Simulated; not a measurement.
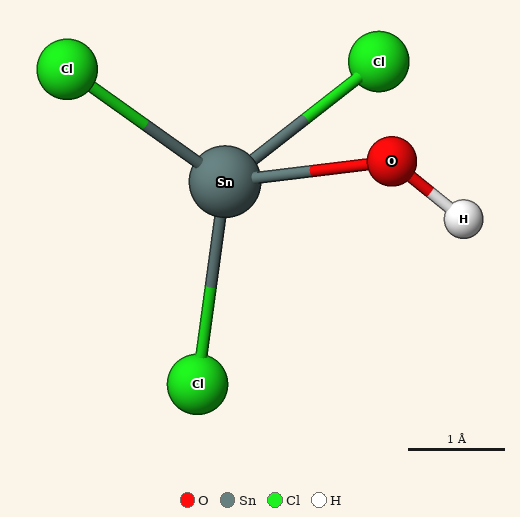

Figure 1. The structure as given in the input (ball-and-stick view, seen at a tilt). Sticks mark near contacts. Bond lengths as drawn: Cl–Sn 2.26 to 2.36 Å, H–O 0.98 Å and O–Sn 2.10 Å.

SnHCl3O (charge +1): single-point calculation

System: SnHCl3O, charge +1, multiplicity 2.
Method: PBE0/def2-SVP, UKS, dispersion D4, core potentials def2-SVP.

The geometry was optimised with PBE0/def2-SVP.

Input:
```yaml
basis:
  gaussian:
    orbitals: def2-SVP
crystal:
  periodic: [false, false, false]
  atoms:
    - {symbol: O, position_ang: [-0.901131, 0.217621, 1.108288]}
    - {symbol: Sn, position_ang: [0.597417, -0.186124, -0.299768]}
    - {symbol: Cl, position_ang: [2.088956, -1.616630, 0.624501]}
    - {symbol: Cl, position_ang: [-1.461973, -1.121354, -0.979919]}
    - {symbol: Cl, position_ang: [1.228696, 1.672106, -1.440970]}
    - {symbol: H, position_ang: [-1.509665, 0.970281, 0.941767]}
total_charge: 1
magnetization:
  spin_polarized: true
  initial_magnetization: 1
hamiltonian:
  xc: {name: PBE0}
  dispersion: d4
```

Run as:
```bash
dft run molecule.yaml --threads 1 --pin off --max-ram 3480MiB --events-out events.jsonl --progress --plain --runs-dir runs
```

Output:
```
Functional definition: PBE0
  name "PBE0"
  parameter a = 0.25
  parameter kappa = 0.804
  parameter beta = 0.06672455060314922
  exchange = (1 - a)*pbe_x(kappa = kappa, mu = beta*pi^2/3) + a*exact_x
  correlation = pbe_c(beta = beta)
1000 factors; integrals over basis functions are off by at most 6.5e-4 eV
mean field evaluation 1: about -45417.0087 eV, gradient 5.0e1 eV
mean field evaluation 2: about -45298.4664 eV, gradient 1.3e2 eV
mean field evaluation 4: about -45425.7264 eV, gradient 1.7e1 eV
mean field evaluation 8: about -45427.8451 eV, gradient 8.9e-1 eV
mean field evaluation 16: about -45427.9875 eV, gradient 1.3e-2 eV
mean field -45427.98750715 eV, -1669.4477486921 hartree, gradient 6.9e-5 eV, S^2 0.756816; 2 other end points of the search recorded, 0 dependent functions left out
reference -45427.98753327 eV, -1669.4477496519 hartree; 41, 40 occupied and 58, 59 virtual orbitals, 1000 factors
Total energy: -45428.17123908 eV, -1669.4545007159 hartree
```

Key numbers:

| quantity | value |
| --- | --- |
| outcome | converged |
| total energy | −1669.454501 hartree |
| SCF energy | −1669.447750 hartree |
| dispersion energy | −0.006751 hartree |
| basis functions | 99 |
| ⟨S²⟩ | 0.757 |
| SCF solution under orbital rotations | stable |
| hardware | 1 thread of Arm Neoverse N1, 24 GiB of memory available, shared host |
| wall time | 19 s |
| peak memory | 0.33 GiB |
